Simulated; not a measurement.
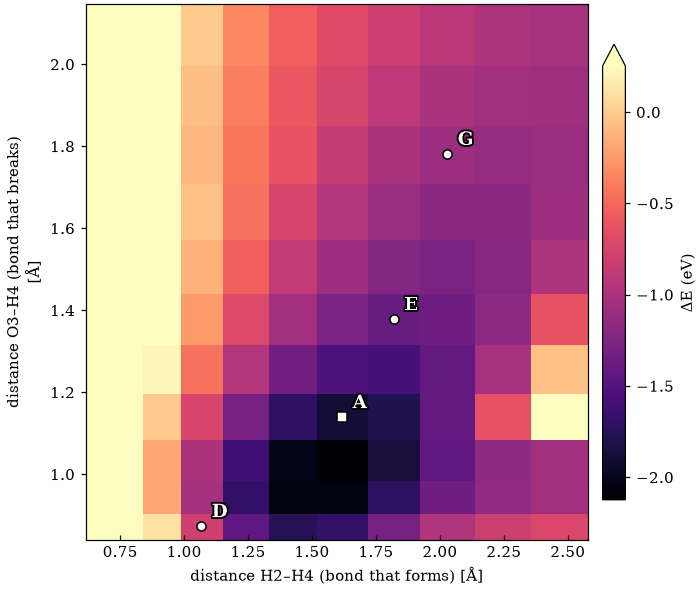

The reacting system Cl2H2OSn (fragments Cl₂H₂OSn where the first distance is long, ClHOSn + ClH where the second is long). The first coordinate is: distance H2–H4 (bond that forms); the second: distance O3–H4 (bond that breaks). Relaxed at each point: all other coordinates. Grid: 11 × 11 points. Points are written as (first, second). All energies are given in eV relative to a guessed transition structure relaxed with its forming and breaking bonds held. Energies and slopes of some neighbouring points disagree (a jump in structure or state, or too coarse a mesh). The reference is spin-restricted, so regions where a bond is pulled apart into radicals lie too high. Theory: RKS PBE-D4/def2-SVP.

The picture shows one coloured cell a grid point, one colour for all values above the top of the scale, lettered points.

> Is G the lowest point of the computed grid?

No. G lies 1.04 eV above the lowest grid point, which is at (1.617 Å, 1.033 Å).

> Rank the lettered points by energy, lowest first.

A (−1.89 eV), E (−1.39 eV), G (−1.09 eV), D (−0.79 eV).

Timing: the run behind this (6 atoms in its input) needed 25 min of wall time on one thread of Arm Neoverse V2. Launch command: `dft run input.yaml --threads 1 --pin off --max-ram 2560MiB --backend cpu --events-out ev --progress --plain --runs-dir out`. The host was shared with other jobs. The program was a development build.
